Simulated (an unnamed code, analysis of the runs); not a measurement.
# From contact to tunnelling in a linear Rb chain, part 3 of 4

Wanted: the passage from contact to tunnelling in a linear Rb chain.

unnamed code; DFT PBE, plane waves, PAW; relaxation of a chain's period (the session's first sound run).

So far, conductance of the junction (G₀): step 4 (transmission, stretch of the bond -0.2 Å) 0.998; step 5 (stretch of the bond 0.3 Å) 0.994.

## (6) Conductance and thermopower from T(E)

This step: Landauer integrals over the computed T(E), interpolated linearly between its energies (analysis of the runs above).

Conductance and thermopower are moments of T(E) over the thermal window; sliding the window along E stands for a gate that leaves T(E) rigid.

Numbers from this step:

| Item | Value |
| --- | --- |
| conductance at 300 K, interpolated from T(E) | 0.9940 G₀ |
| thermopower at 300 K | -0.05521 μV/K |
| Lorenz number over L0 | 0.9989 |

T(E) held rigid; rough near sharp steps of T(E). Table of conductance at 300 K by shift of the leads' level:

| shift of the leads' level (eV) | conductance at 300 K (G₀) |
| --- | --- |
| -0.700 | 0.0263 |
| -0.550 | 0.772 |
| -0.400 | 0.967 |
| -0.300 | 0.982 |
| -0.150 | 0.991 |
| 0.000 | 0.994 |
| 0.150 | 0.994 |
| 0.250 | 0.995 |
| 0.400 | 0.996 |
| 0.550 | 0.997 |
| 0.700 | 0.998 |
| 0.800 | 0.999 |
| 0.950 | 0.999 |
| 1.100 | 1.00 |
| 1.250 | 1.49 |
| 1.350 | 2.73 |
| 1.500 | 2.40 |
| 1.650 | 3.07 |

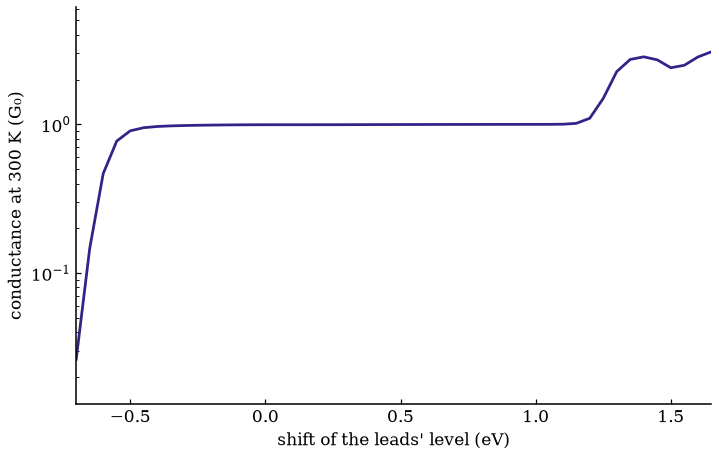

Conductance at 300 K, plotted against shift of the leads' level.

T(E) held rigid; rough near sharp steps of T(E). Table of thermopower at 300 K by shift of the leads' level:

| shift of the leads' level (eV) | thermopower at 300 K (μV/K) |
| --- | --- |
| -0.6 | -103 |
| -0.4 | -2.13 |
| -0.2 | -0.383 |
| 0.0 | -0.0552 |
| 0.2 | -0.0243 |
| 0.4 | -0.0802 |
| 0.6 | -0.0483 |
| 0.8 | -0.0337 |
| 1.0 | -0.0532 |
| 1.2 | -29.0 |
| 1.4 | -0.146 |
| 1.6 | -14.1 |

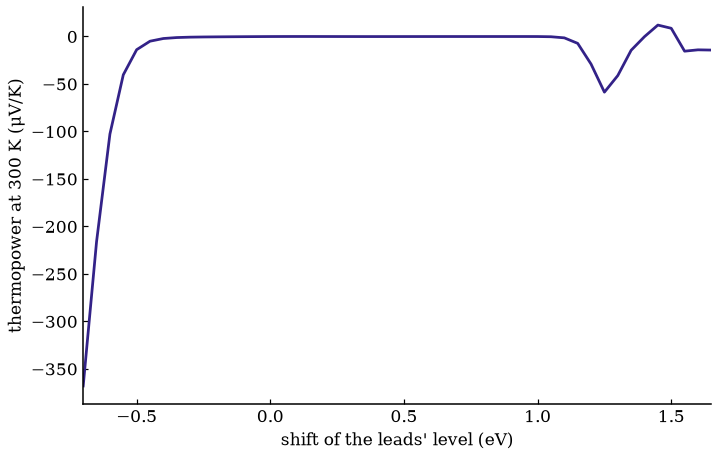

Thermopower at 300 K against shift of the leads' level.

The two levels move by half the bias each and T(E) is held rigid. Table of current from the zero-bias T(E) by bias:

| bias (V) | current from the zero-bias T(E) (μA) |
| --- | --- |
| 0.000 | 0 |
| 0.100 | 7.70 |
| 0.200 | 15.4 |
| 0.300 | 23.1 |
| 0.400 | 30.8 |
| 0.500 | 38.5 |
| 0.600 | 46.1 |
| 0.700 | 53.8 |
| 0.800 | 61.4 |
| 0.900 | 69.0 |
| 1.000 | 76.4 |
| 1.100 | 83.6 |
| 1.200 | 89.9 |
| 1.300 | 94.9 |
| 1.400 | 99.1 |
| 1.500 | 103 |
| 1.600 | 107 |
| 1.700 | 111 |
| 1.800 | 115 |
| 1.900 | 118 |
| 2.000 | 122 |

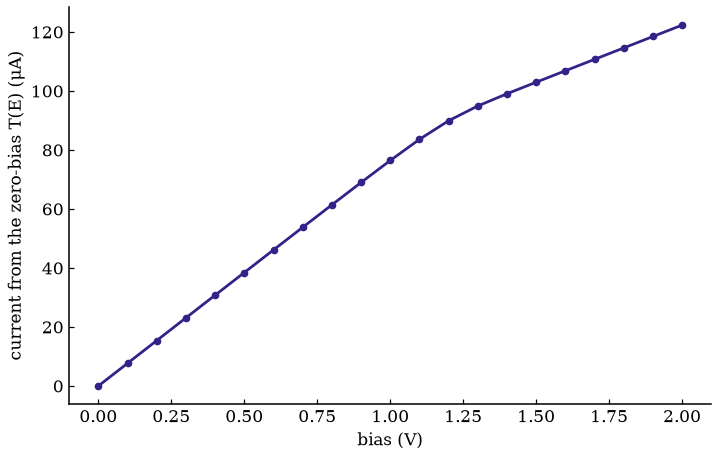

Current from the zero-bias T(E) against bias.

By hand, Mott's formula: S = −(π²k²T/3e) d ln T/dE, and π²k²T/3e = 7.33 μV/K × eV at 300 K. The computed T is 0.993 at -0.075 eV and 0.994 at +0.065 eV, so d ln T/dE ≈ 0.00729 per eV and S ≈ -0.0534 μV/K, against -0.0552 from the integrals.

The thermopower is -0.0552 μV/K. The Lorenz ratio is 1.00, where the Wiedemann-Franz law gives 1. Moving the level by up to 0.1 eV either way gives -0.20 to 3.6e-4 μV/K.

## (7) The open system, stretch of the bond 0.7 Å

This step: DFT PBE, plane waves, PAW; transmission of a junction in a chain (unnamed code).

The bond is now opened by 0.7 Å, the other bonds kept.

The cell differs from the one that the last finished run ended in (c 54.519 → 54.919 Å).

File input.yaml:

```yaml
crystal:
  lattice:
    - [12.0, 0.0, 0.0]
    - [0.0, 12.0, 0.0]
    - [0.0, 0.0, 54.919166746]
  atoms:
    - { symbol: Rb, position: [0.5, 0.5, 0.0] }
    - { symbol: Rb, position: [0.5, 0.5, 0.082271166] }
    - { symbol: Rb, position: [0.5, 0.5, 0.164542332] }
    - { symbol: Rb, position: [0.5, 0.5, 0.246813499] }
    - { symbol: Rb, position: [0.5, 0.5, 0.329084665] }
    - { symbol: Rb, position: [0.5, 0.5, 0.411355831] }
    - { symbol: Rb, position: [0.5, 0.5, 0.506373003] }
    - { symbol: Rb, position: [0.5, 0.5, 0.588644169] }
    - { symbol: Rb, position: [0.5, 0.5, 0.670915335] }
    - { symbol: Rb, position: [0.5, 0.5, 0.753186501] }
    - { symbol: Rb, position: [0.5, 0.5, 0.835457668] }
    - { symbol: Rb, position: [0.5, 0.5, 0.917728834] }
kpoints:
  mp_grid: { grid: [1, 1, 3] }
scf:
  occupations: { method: fermi_dirac, width: 0.05 }
hamiltonian:
  xc: pbe
output:
  transmission:
    e_range: [-2, 2]
    de: 0.035
    kmesh: [1, 1]
    reduced_basis: true
    leads: [[11, 0]]
  dos: { projected: true, e_range: [-4, 3] }
  write_potential: true
  write_density: true
  volumetric_format: npy
```

Started as:

```console
$ dft run input.yaml --threads 8 --pin off --max-ram 16384MiB --backend cpu --events-out ev --progress --plain --runs-dir out
```

Numbers of over 12 decimals in the logs are rounded to 6 here.

Output:

```text
[...]
Crystal: 12 atoms, lattice volume = 7908.360 Å³
Basis set: ecut = 420 eV, 154511 PW (Γ)
Bands: 66, of which v1, the nominal top of the filled ones, is band 54 counted from 1 (53 counted from 0)
Symmetry: 16 space group operations
[...]
k-points: 2 of 3
[...]
basis      : 1265 plane waves across, 69 finite elements along
  points     : 1, standing for a mesh of 1 x 1
[...]
filled         : 1.9 meV over the level at which it is neutral
    channels       : 1.000000e0 a spin
[...]
junction   : crystal 0 to crystal 0, -2.26 to 48.14 Å
    transmission   : 9.629667e-1 a spin
[...]
conductance    : 5.1771e13 S/m² at 300 K (5.1768e13 on every other energy)
[...]
resistance     : 7.3106e-4 Ω µm² beyond half of each lead's own
[key lines of the parts left out:]
SCF converged after 7 iterations
Free energy (F): -39203.294811 eV
Fermi energy:    -1.702768 eV
```

The job ended after 4.6 min (8 threads of Arm Neoverse V2, shared host; peak memory 6.3 GiB; 11 min of CPU time).

Table of transmission, one spin by energy, zero at the Fermi level:

| energy (eV) | transmission, one spin |
| --- | --- |
| -2.0000 | 0 |
| -1.7550 | 0 |
| -1.5100 | 0 |
| -1.2650 | 0 |
| -0.9850 | 0 |
| -0.7400 | 0 |
| -0.4950 | 0.710 |
| -0.2500 | 0.918 |
| -0.0050 | 0.963 |
| 0.2400 | 0.963 |
| 0.4850 | 0.979 |
| 0.7650 | 0.990 |
| 1.0100 | 0.997 |
| 1.2550 | 1.000 |
| 1.4650 | 2.68 |
| 1.5000 | 1.74 |
| 1.7450 | 3.60 |
| 1.9200 | 3.98 |

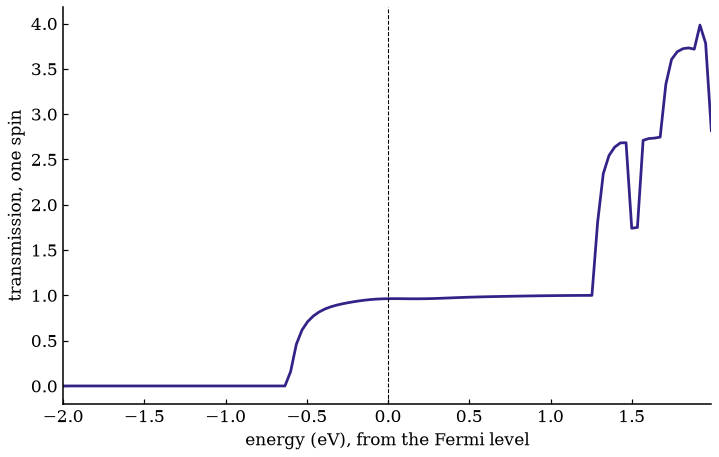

Transmission, one spin against energy.

The conductance is 0.962 G₀, with 1 channel a spin open in the lead. The conductance is 0.97 times that of the last run that gave one. The lead's Hamiltonian steps by 0.6 meV, which the program lets pass, though it counts in the error estimate.

## (8) Transmission between the leads, stretch of the bond 1.2 Å

The bond is now opened by 1.2 Å, the other bonds kept.

The cell differs from the one that the last finished run ended in (c 54.919 → 55.419 Å).

input.yaml, the sections that differ from step 7:

```yaml
crystal:
  lattice:
    - [12.0, 0.0, 0.0]
    - [0.0, 12.0, 0.0]
    - [0.0, 0.0, 55.419166746]
  atoms:
    - { symbol: Rb, position: [0.5, 0.5, 0.0] }
    - { symbol: Rb, position: [0.5, 0.5, 0.081528903] }
    - { symbol: Rb, position: [0.5, 0.5, 0.163057807] }
    - { symbol: Rb, position: [0.5, 0.5, 0.24458671] }
    - { symbol: Rb, position: [0.5, 0.5, 0.326115614] }
    - { symbol: Rb, position: [0.5, 0.5, 0.407644517] }
    - { symbol: Rb, position: [0.5, 0.5, 0.510826579] }
    - { symbol: Rb, position: [0.5, 0.5, 0.592355483] }
    - { symbol: Rb, position: [0.5, 0.5, 0.673884386] }
    - { symbol: Rb, position: [0.5, 0.5, 0.75541329] }
    - { symbol: Rb, position: [0.5, 0.5, 0.836942193] }
    - { symbol: Rb, position: [0.5, 0.5, 0.918471097] }
# kpoints, scf, hamiltonian, output: as in step 7
```

Output:

```text
[...]
Crystal: 12 atoms, lattice volume = 7980.360 Å³
Basis set: ecut = 420 eV, 155929 PW (Γ)
Bands: 66, of which v1, the nominal top of the filled ones, is band 54 counted from 1 (53 counted from 0)
Symmetry: 16 space group operations
[...]
k-points: 2 of 3
[...]
basis      : 1265 plane waves across, 69 finite elements along
  points     : 1, standing for a mesh of 1 x 1
[...]
filled         : 1.8 meV over the level at which it is neutral
    channels       : 1.000000e0 a spin
[...]
junction   : crystal 0 to crystal 0, -2.26 to 48.64 Å
    transmission   : 8.779905e-1 a spin
[...]
conductance    : 4.7108e13 S/m² at 300 K (4.7100e13 on every other energy)
[...]
resistance     : 2.6429e-3 Ω µm² beyond half of each lead's own
[key lines of the parts left out:]
SCF converged after 7 iterations
Free energy (F): -39203.242346 eV
Fermi energy:    -1.706950 eV
```

The job ended after 4.5 min (8 threads; peak memory 6.4 GiB).

Transmission, one spin against energy, zero at the Fermi level:

| energy (eV) | transmission, one spin |
| --- | --- |
| -2.000 | 0 |
| -1.790 | 0 |
| -1.615 | 0 |
| -1.405 | 0 |
| -1.195 | 0 |
| -0.985 | 0 |
| -0.810 | 0 |
| -0.600 | 0.0510 |
| -0.390 | 0.616 |
| -0.215 | 0.786 |
| -0.005 | 0.878 |
| 0.205 | 0.873 |
| 0.415 | 0.909 |
| 0.590 | 0.940 |
| 0.800 | 0.966 |
| 1.010 | 0.986 |
| 1.185 | 0.995 |
| 1.395 | 2.26 |
| 1.430 | 2.32 |
| 1.605 | 2.36 |
| 1.815 | 3.35 |
| 1.920 | 3.49 |

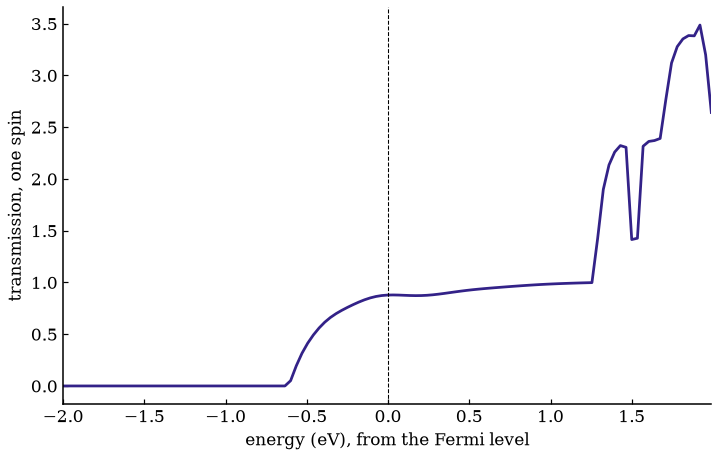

Transmission, one spin, plotted against energy.

The conductance is 0.876 G₀, with 1 channel a spin open in the lead. The conductance is 0.91 times that of the last run that gave one. The lead's Hamiltonian steps by 0.9 meV, which the program lets pass, though it counts in the error estimate.

## (9) Transmission between the leads, stretch of the bond 1.8 Å

The bond is now opened by 1.8 Å, the other bonds kept.

The cell differs from the one that the last finished run ended in (c 55.419 → 56.019 Å).

File input.yaml:

```yaml
crystal:
  lattice:
    - [12.0, 0.0, 0.0]
    - [0.0, 12.0, 0.0]
    - [0.0, 0.0, 56.019166746]
  atoms:
    - { symbol: Rb, position: [0.5, 0.5, 0.0] }
    - { symbol: Rb, position: [0.5, 0.5, 0.080655678] }
    - { symbol: Rb, position: [0.5, 0.5, 0.161311357] }
    - { symbol: Rb, position: [0.5, 0.5, 0.241967035] }
    - { symbol: Rb, position: [0.5, 0.5, 0.322622713] }
    - { symbol: Rb, position: [0.5, 0.5, 0.403278392] }
    - { symbol: Rb, position: [0.5, 0.5, 0.51606593] }
    - { symbol: Rb, position: [0.5, 0.5, 0.596721608] }
    - { symbol: Rb, position: [0.5, 0.5, 0.677377287] }
    - { symbol: Rb, position: [0.5, 0.5, 0.758032965] }
    - { symbol: Rb, position: [0.5, 0.5, 0.838688643] }
    - { symbol: Rb, position: [0.5, 0.5, 0.919344322] }
kpoints:
  mp_grid: { grid: [1, 1, 3] }
scf:
  occupations: { method: fermi_dirac, width: 0.05 }
hamiltonian:
  xc: pbe
output:
  transmission:
    e_range: [-2, 2]
    de: 0.035
    kmesh: [1, 1]
    reduced_basis: true
    leads: [[11, 0]]
  dos: { projected: true, e_range: [-4, 3] }
  write_potential: true
  write_density: true
  volumetric_format: npy
  elf: true
```

Output:

```text
[...]
Crystal: 12 atoms, lattice volume = 8066.760 Å³
Basis set: ecut = 420 eV, 157563 PW (Γ)
Bands: 66, of which v1, the nominal top of the filled ones, is band 54 counted from 1 (53 counted from 0)
Symmetry: 16 space group operations
[...]
k-points: 2 of 3
[...]
basis      : 1265 plane waves across, 70 finite elements along
  points     : 1, standing for a mesh of 1 x 1
[...]
filled         : 1.9 meV over the level at which it is neutral
    channels       : 1.000000e0 a spin
[...]
junction   : crystal 0 to crystal 0, -2.26 to 49.24 Å
    transmission   : 7.108084e-1 a spin
[...]
conductance    : 3.7989e13 S/m² at 300 K (3.7974e13 on every other energy)
[...]
resistance     : 7.7383e-3 Ω µm² beyond half of each lead's own
[key lines of the parts left out:]
SCF converged after 8 iterations
Free energy (F): -39203.184425 eV
Fermi energy:    -1.709944 eV
```

Run time: 4.8 min. Hardware: 8 threads; peak memory 6.5 GiB; 11 min of CPU time.

The transmission, one spin by energy, zero at the Fermi level:

| energy (eV) | transmission, one spin |
| --- | --- |
| -2.0000 | 0 |
| -1.7550 | 0 |
| -1.5100 | 0 |
| -1.2650 | 0 |
| -0.9850 | 0 |
| -0.7400 | 0 |
| -0.4950 | 0.196 |
| -0.2500 | 0.521 |
| -0.0050 | 0.711 |
| 0.2400 | 0.704 |
| 0.4850 | 0.800 |
| 0.7650 | 0.890 |
| 1.0100 | 0.952 |
| 1.2550 | 0.989 |
| 1.4300 | 1.94 |
| 1.5000 | 1.04 |
| 1.7450 | 2.57 |
| 1.9200 | 3.02 |

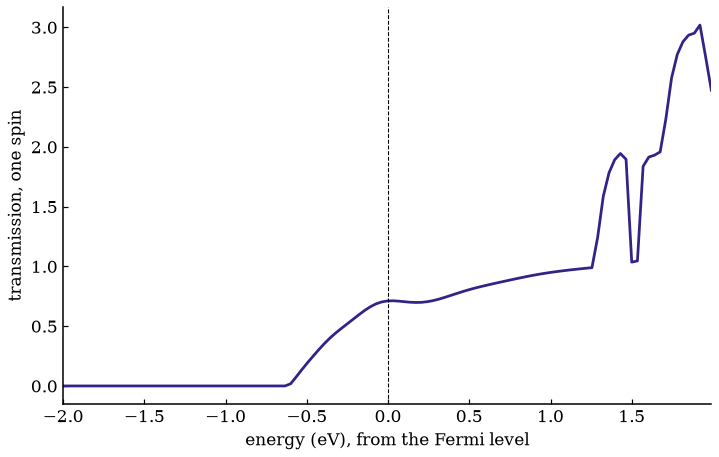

Transmission, one spin against energy.

The conductance is 0.706 G₀, with 1 channel a spin open in the lead. The conductance is 0.81 times that of the last run that gave one. The lead's Hamiltonian steps by 1.3 meV, which the program lets pass, though it counts in the error estimate.

## (10) Conductance and thermopower from T(E), box 12 × 12 × 56 Å

This step: Landauer integrals over the computed T(E), interpolated linearly between its energies (analysis of the runs above).

Numbers from this step:

```yaml
conductance_at_300_k_interpolated_from_t_e: 0.7055 G₀
thermopower_at_300_k: -1.742 μV/K
lorenz_number_over_l0: 0.9780
```

T(E) held rigid; rough near sharp steps of T(E). Conductance at 300 K against shift of the leads' level:

| shift of the leads' level (eV) | conductance at 300 K (G₀) |
| --- | --- |
| -0.6 | 0.0422 |
| -0.4 | 0.339 |
| -0.2 | 0.573 |
| 0.0 | 0.706 |
| 0.2 | 0.702 |
| 0.4 | 0.763 |
| 0.6 | 0.840 |
| 0.8 | 0.900 |
| 1.0 | 0.949 |
| 1.2 | 1.00 |
| 1.4 | 1.81 |
| 1.6 | 1.80 |

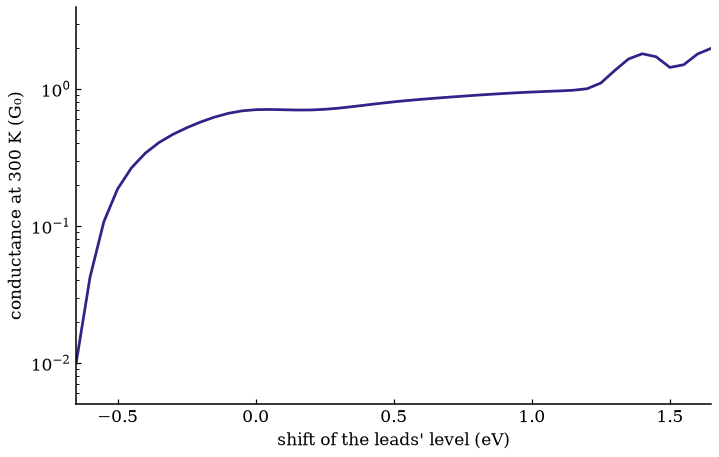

Conductance at 300 K, plotted against shift of the leads' level.

T(E) held rigid; rough near sharp steps of T(E). Table of thermopower at 300 K by shift of the leads' level:

| shift of the leads' level (eV) | thermopower at 300 K (μV/K) |
| --- | --- |
| -0.6 | -170 |
| -0.4 | -30.5 |
| -0.2 | -13.0 |
| 0.0 | -1.74 |
| 0.2 | -0.881 |
| 0.4 | -4.06 |
| 0.6 | -2.83 |
| 0.8 | -2.30 |
| 1.0 | -1.55 |
| 1.2 | -8.75 |
| 1.4 | -3.26 |
| 1.6 | -18.7 |

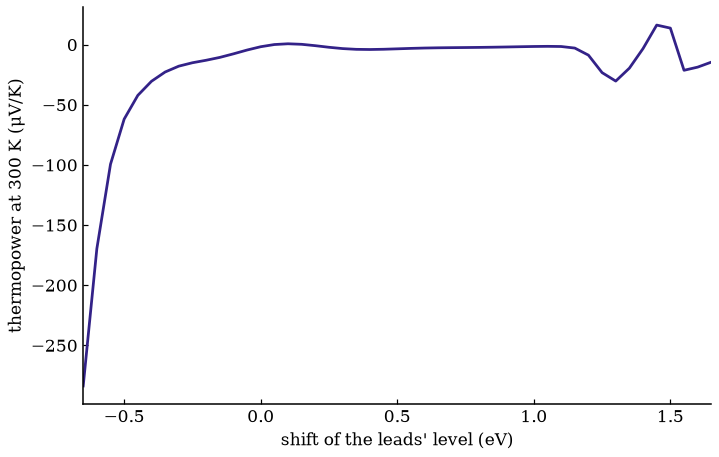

Thermopower at 300 K against shift of the leads' level.

The two levels move by half the bias each and T(E) is held rigid. The current from the zero-bias T(E) by bias:

| bias (V) | current from the zero-bias T(E) (μA) |
| --- | --- |
| 0.000 | 0 |
| 0.100 | 5.45 |
| 0.200 | 10.8 |
| 0.300 | 16.0 |
| 0.400 | 21.1 |
| 0.500 | 25.9 |
| 0.600 | 30.6 |
| 0.700 | 35.1 |
| 0.800 | 39.5 |
| 0.900 | 43.7 |
| 1.000 | 47.6 |
| 1.100 | 51.3 |
| 1.200 | 54.9 |
| 1.300 | 58.2 |
| 1.400 | 61.6 |
| 1.500 | 65.0 |
| 1.600 | 68.5 |
| 1.700 | 72.0 |
| 1.800 | 75.5 |
| 1.900 | 79.1 |
| 2.000 | 82.8 |

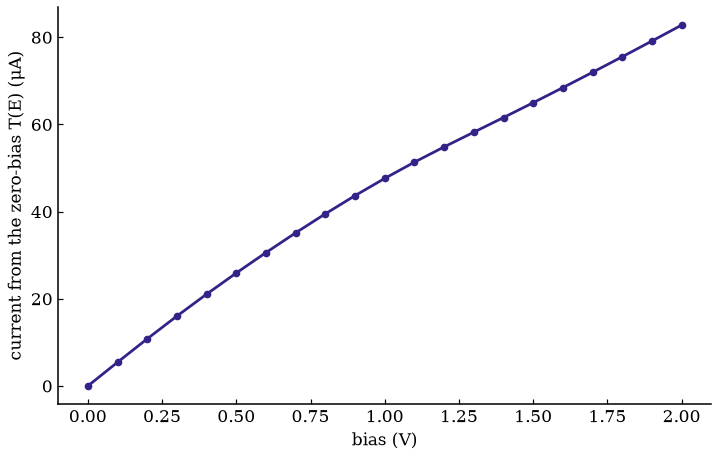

Current from the zero-bias T(E), plotted against bias.

The thermopower is -1.74 μV/K. The Lorenz ratio is 0.98, where the Wiedemann-Franz law gives 1. Moving the level by up to 0.1 eV either way gives -7.7 to 0.71 μV/K.

(Part 3 of 4 ends here.)

[Logs are printed without paths, hosts, clocks, repeated set-up lines and the standing remarks that a program may print on its own settings, such as how far it seeks lower states.]

[Hosts, paths, dates, database ids (printed as entryN), source tags and the programs' standing remarks are cut or masked in the printed files.]
